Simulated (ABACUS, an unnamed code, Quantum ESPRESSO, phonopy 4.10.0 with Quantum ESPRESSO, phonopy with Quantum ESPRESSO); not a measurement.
# ScBiTe3 (Pm-3m): zone-centre modes from displaced atoms

Is this structure of ScBiTe3 (Pm-3m) stable at the zone centre?

Method: DFT PBE, scalar-relativistic, plane waves, SSSP efficiency pseudopotentials (first level), in Quantum ESPRESSO 7.5.

The structure was built from a prototype and need not be the compound's stable phase.

### Step 1. Set-up

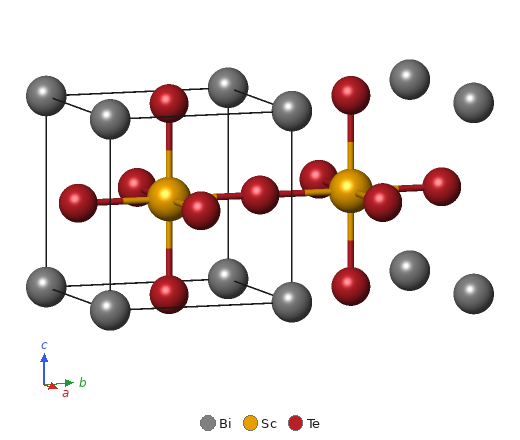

Start, viewed slightly off an axis; bismuth grey, scandium orange, tellurium red. 1×2×1 cells are drawn. Some periodic images of atoms are drawn too.

### Step 2. A first look

A cheap run with smearing and empty bands tells whether the crystal has a gap, which sets the smearing width and the k meshes later on.

This step: DFT PBE, scalar-relativistic, plane waves, PAW; PAW set soft_1 (unnamed code).

Contents of input.yaml:

```yaml
crystal:
  lattice:
    - [5.7424, 0.0, 0.0]
    - [0.0, 5.7424, 0.0]
    - [0.0, 0.0, 5.7424]
  atoms:
    - { symbol: Bi, position: [0.0, 0.0, 0.0] }
    - { symbol: Sc, position: [0.5, 0.5, 0.5] }
    - { symbol: Te, position: [0.5, 0.5, 0.0] }
    - { symbol: Te, position: [0.5, 0.0, 0.5] }
    - { symbol: Te, position: [0.0, 0.5, 0.5] }
kpoints:
  mp_grid: { grid: [4, 4, 4] }
hamiltonian:
  xc: pbe
  pseudopotentials: { kind: paw, paw: { folder: soft_1 } }
scf:
  occupations: { method: gaussian, width: 0.1 }
output:
  forces: true
  stress: true
  eigenvalues: true
```

On the command line:

```
$ dft run input.yaml --threads 2 --pin off --max-ram 5120MiB --backend cpu --events-out ev --progress --plain --runs-dir out
```

Numbers of over 12 decimals in the logs are rounded to 6 here.

The log of the run:

```text
Engine: dft, x86_64-unknown-linux-gnu
Pseudopotentials: kind: paw
Pseudopotential: Bi, paw, valence charge 15, recommended cutoff 420 eV (normal), soft_1/Bi.paw
Pseudopotential: Sc, paw, valence charge 11, recommended cutoff 420 eV (normal), soft_1/Sc.paw
Pseudopotential: Te, paw, valence charge 16, recommended cutoff 420 eV (normal), soft_1/Te.paw
Functional definition: PBE
  parameter kappa = 0.804
  parameter beta = 0.066725
  exchange = pbe_x(kappa = kappa, mu = beta*pi^2/3)
  correlation = pbe_c(beta = beta)
Crystal: 5 atoms, lattice volume = 189.357 Å³
Basis set: ecut = 420 eV, 3743 PW (Γ), exchange–correlation on 80×80×80 points (8 copies of the dense FFT grid, shifted against one another)
Bands: 45, of which v1, the nominal top of the filled ones, is band 37 counted from 1 (36 counted from 0)
Symmetry: 48 space group operations
Space group: Pm-3m (ITA 221), of the structure as read, at distance tolerance 5.7e-5 Å
[...]
--- Forces (eV/Å), atoms counted from 1 ---
  atom   1  Bi    -0.00000000    -0.00000000    -0.00000000
  atom   2  Sc     0.00000000    -0.00000000    -0.00000000
  atom   3  Te     0.00000000    -0.00000000     0.00000000
  atom   4  Te    -0.00000000    -0.00000000    -0.00000000
  atom   5  Te     0.00000000    -0.00000000    -0.00000000
  max |Σ_I F_I| component: 6.06e-29 eV/Å
--- Stress (GPa, compression-positive) ---
       -3.559111       0.000000       0.000000
        0.000000      -3.559111       0.000000
        0.000000       0.000000      -3.559111
  P = ⅓ Tr σ = -3.5591 GPa (-35.591 kbar)
--- Band table (eV; the first three rows and the last of 10) ---
  k-point 0: bands = [... 33 lower, 5.9124, 5.9639, 5.9639, 5.9639, 7.6804, 7.6804, 7.6804, 8.0225, ... 3 higher]
  k-point 1: bands = [... 33 lower, 5.3494, 5.7424, 6.0994, 6.0994, 6.9906, 7.5115, 7.5115, 7.7004, ... 3 higher]
  k-point 2: bands = [... 33 lower, 5.2437, 5.5514, 6.0693, 6.3860, 6.3860, 7.0402, 7.0402, 7.7208, ... 3 higher]
  k-point 9: bands = [... 33 lower, 4.5433, 7.1384, 7.1384, 7.1384, 7.3879, 7.3879, 7.3879, 9.4386, ... 3 higher]
[key lines of the parts left out:]
SCF converged after 11 iterations
Free energy (F): -35475.809431 eV
Fermi energy:    6.565406 eV
```

It took 1.9 s on 2 threads of Intel Xeon 6975P-C (Granite Rapids), shared host; peak memory 0.54 GiB; 3.5 s of CPU time.

Numbers from this step:

- pressure: -3.559 GPa
- volume per atom: 37.87 Å³
- gap on the k-mesh: 0 eV

No gap opens on this mesh, so smearing is kept; the start stands at -3.6 GPa.

### Step 3. The level's own cell, Quantum ESPRESSO PBE

A level has its own equilibrium cell, which is sought here; levels that aren't relaxed below take the first one's cell. Plane waves with SSSP efficiency potentials: the basis doesn't move with the atoms and converges with the cutoff.

This step: DFT PBE, scalar-relativistic, plane waves, SSSP efficiency pseudopotentials (Quantum ESPRESSO 7.5).

Contents of relax.py:

```python
import os
import numpy as np
from ase.io import read, write
from ase.calculators.espresso import Espresso, EspressoProfile
from ase.constraints import FixSymmetry
from ase.optimize import BFGS
from ase.filters import FrechetCellFilter

def calculator(label):
    return Espresso(profile=EspressoProfile(command='mpirun -n 2 pw.x -nk 2', pseudo_dir=os.path.abspath('pseudo')), directory=label,
                    pseudopotentials={'Bi': 'Bi.upf', 'Sc': 'Sc.upf', 'Te': 'Te.upf'}, kpts=(6, 6, 6),
                    input_data=dict(ecutwfc=61.0, ecutrho=488.0, occupations='smearing', smearing='fd', degauss=0.00735, conv_thr=1e-10,
                                    mixing_beta=0.7, electron_maxstep=200, tprnfor=True, tstress=True))

atoms = read('POSCAR')
atoms.set_constraint(FixSymmetry(atoms, symprec=1e-3))
atoms.calc = calculator('relax')
opt = BFGS(FrechetCellFilter(atoms), trajectory='relax.traj')
if not opt.run(fmax=0.002, steps=80):
    raise RuntimeError('relaxation not converged')
print('cell', atoms.cell.cellpar().round(4), 'volume per atom', round(atoms.get_volume() / len(atoms), 4))
```

Contents of POSCAR:

```
Bi Sc Te
 1.0000000000000000
     5.7423999999999999    0.0000000000000000    0.0000000000000000
     0.0000000000000000    5.7423999999999999    0.0000000000000000
     0.0000000000000000    0.0000000000000000    5.7423999999999999
 Bi  Sc  Te 
   1   1   3
Direct
  0.0000000000000000  0.0000000000000000  0.0000000000000000
  0.5000000000000000  0.5000000000000000  0.5000000000000000
  0.5000000000000000  0.5000000000000000  0.0000000000000000
  0.5000000000000000  0.0000000000000000  0.5000000000000000
  0.0000000000000000  0.5000000000000000  0.5000000000000000
```

On the command line:

```
$ python relax.py
```

The log of the run:

```text
[clock times left out]
Step          Energy          fmax
BFGS:    0    -4852.913257        0.826839
BFGS:    1    -4852.941512        0.780017
BFGS:    2    -4853.139079        0.144018
BFGS:    3    -4853.145413        0.018969
BFGS:    4    -4853.145450        0.000343
cell [ 5.5377  5.5377  5.5377 90.     90.     90.    ] volume per atom 33.9639
```

Hardware: 2 MPI ranks.

The steps of the relaxation:

```csv
step,energy less that of the first step (eV),volume (Å³)
1,0.0000,189.36
2,-0.0283,188.02
3,-0.2258,167.08
4,-0.2322,170.18
5,-0.2322,169.82
```

```csv
"conventional cell, symmetrised",before,after,change
a (Å),5.742,5.538,-3.6 %
b (Å),5.742,5.538,-3.6 %
c (Å),5.742,5.538,-3.6 %
volume (Å³/atom),37.87,33.96,-10.3 %
```

The relaxed structure:

```xyz
5
Lattice="5.5377 0.0000 0.0000 0.0000 5.5377 0.0000 0.0000 0.0000 5.5377" Properties=species:S:1:pos:R:3 pbc="T T T"
Bi    0.0000    0.0000    0.0000
Sc    2.7688    2.7688    2.7688
Te    2.7688    2.7688    0.0000
Te    2.7688    0.0000    2.7688
Te    0.0000    2.7688    2.7688
```

Numbers from this step:

- volume per atom: 33.96 Å³

The cutoff is raised for this step, since the stress converges more slowly than the forces and a low one would shrink the cell.

### Step 4. Displaced cells, Quantum ESPRESSO PBE (own cell)

At the zone centre all cells move alike, so single atoms of the unit cell are moved, by 0.03 Å along the few directions that symmetry leaves unlike.

Contents of forces.py:

```python
import os
import numpy as np
from ase.io import read, write
from ase.calculators.espresso import Espresso, EspressoProfile
from glob import glob

def calculator(label):
    return Espresso(profile=EspressoProfile(command='mpirun -n 2 pw.x -nk 2', pseudo_dir=os.path.abspath('pseudo')), directory=label,
                    pseudopotentials={'Bi': 'Bi.upf', 'Sc': 'Sc.upf', 'Te': 'Te.upf'}, kpts=(6, 6, 6),
                    input_data=dict(ecutwfc=45.0, ecutrho=360.0, occupations='smearing', smearing='fd', degauss=0.00735, conv_thr=1e-10,
                                    mixing_beta=0.7, electron_maxstep=200, tprnfor=True, tstress=False))

forces = []
for name in sorted(glob('POSCAR-*')):
    atoms = read(name, format='vasp')
    atoms.calc = calculator(name.replace('POSCAR', 'disp'))
    forces.append(atoms.get_forces())
    print(name, 'energy', round(atoms.get_potential_energy(), 6), 'eV  largest force', round(float(abs(forces[-1]).max()), 5), 'eV/A', flush=True)
np.save('forces.npy', np.array(forces))
```

Contents of POSCAR:

```
Bi Sc Te
 1.0000000000000000
     5.5376991999999996    0.0000000000000000    0.0000000000000000
     0.0000000000000000    5.5376991999999996    0.0000000000000000
     0.0000000000000000    0.0000000000000000    5.5376991999999996
 Bi  Sc  Te 
   1   1   3
Direct
  0.0000000000000000  0.0000000000000000  0.0000000000000000
  0.5000000000000000  0.5000000000000000  0.5000000000000000
  0.5000000000000000  0.5000000000000000  0.0000000000000000
  0.5000000000000000  0.0000000000000000  0.5000000000000000
  0.0000000000000000  0.5000000000000000  0.5000000000000000
```

Contents of displace.py:

```python
import phonopy
from phonopy.interface.calculator import read_crystal_structure, write_supercells_with_displacements

cell, info = read_crystal_structure('POSCAR', interface_mode='vasp')
ph = phonopy.Phonopy(cell, supercell_matrix=[1, 1, 1], primitive_matrix='P')
ph.generate_displacements(distance=0.03)
write_supercells_with_displacements('vasp', ph.supercell, ph.supercells_with_displacements)
ph.save('phonopy_disp.yaml')
print(len(ph.supercells_with_displacements), 'displaced supercells of', len(ph.supercell), 'atoms')
```

On the command line:

```
$ python displace.py
$ python forces.py
```

The log of the run:

```text
POSCAR-001 energy -4853.136888 eV  largest force 0.07338 eV/A
POSCAR-002 energy -4853.132982 eV  largest force 0.25235 eV/A
POSCAR-003 energy -4853.133817 eV  largest force 0.22183 eV/A
```

The largest force components lie between 0.073 and 0.25 eV/Å. The forces are taken at 45 Ry, well under the cutoff of the relaxation, so they carry a larger basis error.

### Step 5. Force constants by phonopy, Quantum ESPRESSO PBE (own cell)

Forces over shifts give the constants, symmetry fills in the rest, and the drift of the forces is removed so that the acoustic modes vanish at Γ.

Contents of phonons.py:

```python
import numpy as np
import phonopy

ph = phonopy.load('phonopy_disp.yaml', produce_fc=False, is_nac=False)
f = np.load('forces.npy')
ph.forces = f - f.mean(axis=1, keepdims=True)
ph.produce_force_constants()
ph.symmetrize_force_constants()
ph.run_qpoints([[0, 0, 0]])
print('THz', np.round(ph.qpoints.frequencies[0], 3))
ph.set_irreps([0, 0, 0], degeneracy_tolerance=0.05)
ph.show_irreps()
```

On the command line:

```
$ python phonons.py
```

The log of the run:

```text
THz [-2.452 -2.452 -2.452 -1.959 -1.959 -1.959 -1.085 -1.085 -1.085 -0.
 -0.     0.     7.457  7.457  7.457]

-------------------------------
  Irreducible representations
-------------------------------
q-point: [0. 0. 0.]
Point group: m-3m
Point group at q-point: m-3m

Original rotation matrices:

     1         2         3         4         5         6
 --------  --------  --------  --------  --------  --------
  1  0  0  -1  0  0   0 -1  0   0  1  0  -1  0  0   1  0  0
  0  1  0   0 -1  0   1  0  0  -1  0  0   0 -1  0   0  1  0
  0  0  1   0  0 -1   0  0  1   0  0 -1   0  0  1   0  0 -1

     7         8         9        10        11        12
 --------  --------  --------  --------  --------  --------
  0  1  0   0 -1  0   1  0  0  -1  0  0   0 -1  0   0  1  0
 -1  0  0   1  0  0   0 -1  0   0  1  0  -1  0  0   1  0  0
  0  0  1   0  0 -1   0  0 -1   0  0  1   0  0 -1   0  0  1

    13        14        15        16        17        18
 --------  --------  --------  --------  --------  --------
 -1  0  0   1  0  0   0  1  0   0 -1  0   0  0  1   0  0 -1
  0  1  0   0 -1  0   1  0  0  -1  0  0   1  0  0  -1  0  0
  0  0 -1   0  0  1   0  0 -1   0  0  1   0  1  0   0 -1  0

    19        20        21        22        23        24
 --------  --------  --------  --------  --------  --------
  0  0  1   0  0 -1   0  0  1   0  0 -1   0  0  1   0  0 -1
  0 -1  0   0  1  0  -1  0  0   1  0  0   0  1  0   0 -1  0
  1  0  0  -1  0  0   0 -1  0   0  1  0  -1  0  0   1  0  0

    25        26        27        28        29        30
 --------  --------  --------  --------  --------  --------
  0  0 -1   0  0  1   0  0 -1   0  0  1   0  0 -1   0  0  1
  1  0  0  -1  0  0   0 -1  0   0  1  0  -1  0  0   1  0  0
  0 -1  0   0  1  0  -1  0  0   1  0  0   0  1  0   0 -1  0

    31        32        33        34        35        36
 --------  --------  --------  --------  --------  --------
  0  0 -1   0  0  1   0  1  0   0 -1  0   1  0  0  -1  0  0
[...]
37        38        39        40        41        42
 --------  --------  --------  --------  --------  --------
[...]
43        44        45        46        47        48
 --------  --------  --------  --------  --------  --------
[...]
Transformation matrix:

 1.000  0.000  0.000
 0.000  1.000  0.000
 0.000  0.000  1.000

Rotation matrices after transformation matrix:

     E         i        C4        S4       C4^2       sgh
 --------  --------  --------  --------  --------  --------
[...]
C4        S4       C4^2       sgh       C2        sgd
 --------  --------  --------  --------  --------  --------
[...]
C4^2       sgh       C2        sgd       C3        S6
 --------  --------  --------  --------  --------  --------
[...]
C2        sgd       C3        S6        C4        S4
 --------  --------  --------  --------  --------  --------
[...]
C3        S6        C2        sgd       C3        S6
 --------  --------  --------  --------  --------  --------
[...]
C4        S4        C3        S6        C4        S4
 --------  --------  --------  --------  --------  --------
[...]
0  1  0   0 -1  0   0  0  1   0  0 -1   0  0  1   0  0 -1
  1  0  0  -1  0  0   1  0  0  -1  0  0   0 -1  0   0  1  0

    C3        S6        C2        sgd       C3        S6
 --------  --------  --------  --------  --------  --------
  0 -1  0   0  1  0  -1  0  0   1  0  0   0 -1  0   0  1  0
  0  0  1   0  0 -1   0  0  1   0  0 -1   0  0 -1   0  0  1
 -1  0  0   1  0  0   0  1  0   0 -1  0   1  0  0  -1  0  0

    C2        sgd       C3        S6        C4        S4
 --------  --------  --------  --------  --------  --------
 -1  0  0   1  0  0   0  1  0   0 -1  0   1  0  0  -1  0  0
  0  0 -1   0  0  1   0  0 -1   0  0  1   0  0 -1   0  0  1
  0 -1  0   0  1  0  -1  0  0   1  0  0   0  1  0   0 -1  0

Character table:

  1 (  -2.452): T1u
    ( 3,   0.0) ( 3, 180.0) ( 1,   0.0) ( 1, 180.0) ( 1, 180.0) ( 1,   0.0)
    ( 1,   0.0) ( 1, 180.0) ( 1, 180.0) ( 1,   0.0) ( 1, 180.0) ( 1,   0.0)
    ( 1, 180.0) ( 1,   0.0) ( 1, 180.0) ( 1,   0.0) ( 0,   0.0) ( 0,   0.0)
    ( 1, 180.0) ( 1,   0.0) ( 0,   0.0) ( 0,   0.0) ( 1,   0.0) ( 1, 180.0)
    ( 0,   0.0) ( 0,   0.0) ( 1, 180.0) ( 1,   0.0) ( 0,   0.0) ( 0,   0.0)
    ( 1,   0.0) ( 1, 180.0) ( 0,   0.0) ( 0,   0.0) ( 1,   0.0) ( 1, 180.0)
    ( 0,   0.0) ( 0,   0.0) ( 1, 180.0) ( 1,   0.0) ( 0,   0.0) ( 0,   0.0)
    ( 1, 180.0) ( 1,   0.0) ( 0,   0.0) ( 0,   0.0) ( 1,   0.0) ( 1, 180.0)

  4 (  -1.959): T2u
    ( 3,   0.0) ( 3, 180.0) ( 1, 180.0) ( 1,   0.0) ( 1, 180.0) ( 1,   0.0)
    ( 1, 180.0) ( 1,   0.0) ( 1, 180.0) ( 1,   0.0) ( 1,   0.0) ( 1, 180.0)
    ( 1, 180.0) ( 1,   0.0) ( 1,   0.0) ( 1, 180.0) ( 0,   0.0) ( 0,   0.0)
    ( 1,   0.0) ( 1, 180.0) ( 0,   0.0) ( 0,   0.0) ( 1, 180.0) ( 1,   0.0)
    ( 0,   0.0) ( 0,   0.0) ( 1,   0.0) ( 1, 180.0) ( 0,   0.0) ( 0,   0.0)
    ( 1, 180.0) ( 1,   0.0) ( 0,   0.0) ( 0,   0.0) ( 1, 180.0) ( 1,   0.0)
    ( 0,   0.0) ( 0,   0.0) ( 1,   0.0) ( 1, 180.0) ( 0,   0.0) ( 0,   0.0)
    ( 1,   0.0) ( 1, 180.0) ( 0,   0.0) ( 0,   0.0) ( 1, 180.0) ( 1,   0.0)

  7 (  -1.085): T1u
[...]
10 (   0.000): T1u
[...]
13 (   7.457): T1u
    ( 3,   0.0) ( 3, 180.0) ( 1,   0.0) ( 1, 180.0) ( 1, 180.0) ( 1,   0.0)
    ( 1,   0.0) ( 1, 180.0) ( 1, 180.0) ( 1,   0.0) ( 1, 180.0) ( 1,   0.0)
    ( 1, 180.0) ( 1,   0.0) ( 1, 180.0) ( 1,   0.0) ( 0,   0.0) ( 0,   0.0)
    ( 1, 180.0) ( 1,   0.0) ( 0,   0.0) ( 0,   0.0) ( 1,   0.0) ( 1, 180.0)
    ( 0,   0.0) ( 0,   0.0) ( 1, 180.0) ( 1,   0.0) ( 0,   0.0) ( 0,   0.0)
    ( 1,   0.0) ( 1, 180.0) ( 0,   0.0) ( 0,   0.0) ( 1,   0.0) ( 1, 180.0)
    ( 0,   0.0) ( 0,   0.0) ( 1, 180.0) ( 1,   0.0) ( 0,   0.0) ( 0,   0.0)
    ( 1, 180.0) ( 1,   0.0) ( 0,   0.0) ( 0,   0.0) ( 1,   0.0) ( 1, 180.0)
```

Worked out from the results:

| Item | Value |
| --- | --- |
| highest optical zone-centre mode (no LO-TO term) | 248.8 cm⁻¹ |
| lowest optical zone-centre mode | -81.8 cm⁻¹ |

No LO-TO term; unit eigenvectors of the mass-weighted matrix. Modes at Γ, with each element's share of the kinetic energy (negative means imaginary):

```csv
mode,frequency (cm⁻¹),symmetry,Bi %,Sc %,Te %
1,-81.8,T1u,43,3,54
2,-81.8,T1u,43,3,54
3,-81.8,T1u,43,3,54
4,-65.3,T2u,0,0,100
5,-65.3,T2u,0,0,100
6,-65.3,T2u,0,0,100
7,-36.2,T1u,24,28,48
8,-36.2,T1u,24,28,48
9,-36.2,T1u,24,28,48
10,0.0,T1u,33,7,60
11,0.0,T1u,33,7,60
12,0.0,T1u,33,7,60
13,248.8,T1u,0,62,38
14,248.8,T1u,0,62,38
15,248.8,T1u,0,62,38
```

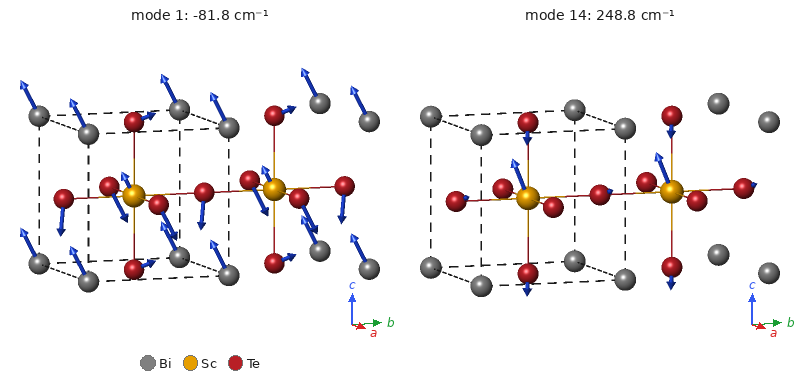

Displacement patterns of modes 1 and 14 at Γ; arrows are exaggerated. 1×2×1 cells are drawn. Some periodic images of atoms are drawn too.

The lowest optical mode at Γ is imaginary, 82i cm⁻¹.

(Continued in part 2 of 2.)

[Host names and launcher messages were left out of these logs when they were recorded.]

[Logs are printed without paths, hosts, clocks, repeated set-up lines and the standing remarks that a program may print on its own settings, such as how far it seeks lower states.]

[Hosts, paths, dates, database ids (printed as entryN), source tags and the programs' standing remarks are cut or masked in the printed files.]
